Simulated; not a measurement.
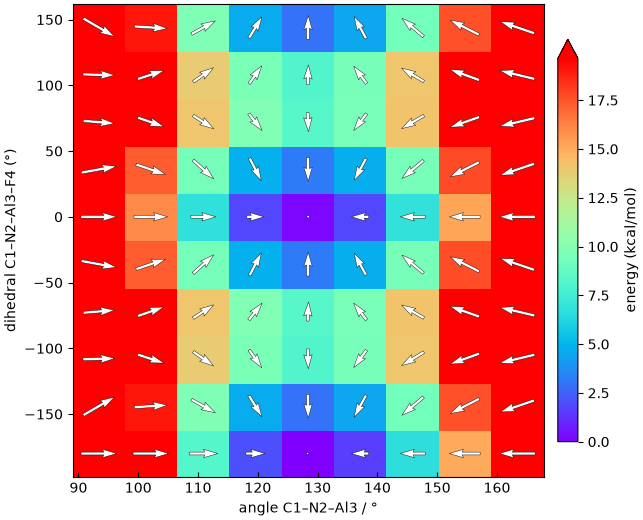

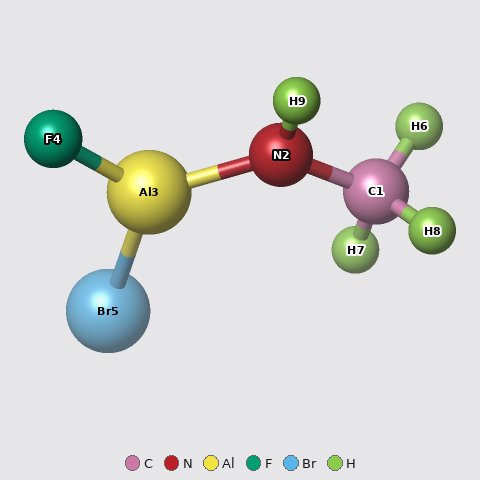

Energy landscape of CH4AlBrFN, SMILES C[NH][Al]([F])[Br]. First axis: angle C1–N2–Al3. Second axis: dihedral C1–N2–Al3–F4. Nothing is relaxed (all other coordinates rigid). The scan uses a 9 × 10 grid. Points are written as (first, second). All energies are given in kcal/mol relative to the lowest grid point. Energies and slopes of some neighbouring points disagree (a jump in structure or state, or too coarse a mesh). Method: RKS CAM-B3LYP-D4/def2-SVP.

In the figure: one coloured cell a grid point, arrows along the force (downhill), their lengths compressed, one colour for all values above the top of the scale. The second picture is the structure at the lowest point.

Summarise what can be read from the map.

Answer. The lowest grid point is at (128.4°, −180°). Some other grid points that lie below all their computed neighbours, which need not make them true minima: (128.4°, 0°) (0.22 kcal/mol higher). The highest grid point, (93.4°, −180°), lies 42.1 kcal/mol above the lowest.

Each point was launched as `dft run input.yaml --threads 1 --pin off --max-ram 2560MiB --backend cpu --events-out ev --progress --plain --runs-dir out`. Time for the 90 points that were run: 12 min on 1 thread of Arm Neoverse V1 (shared host).
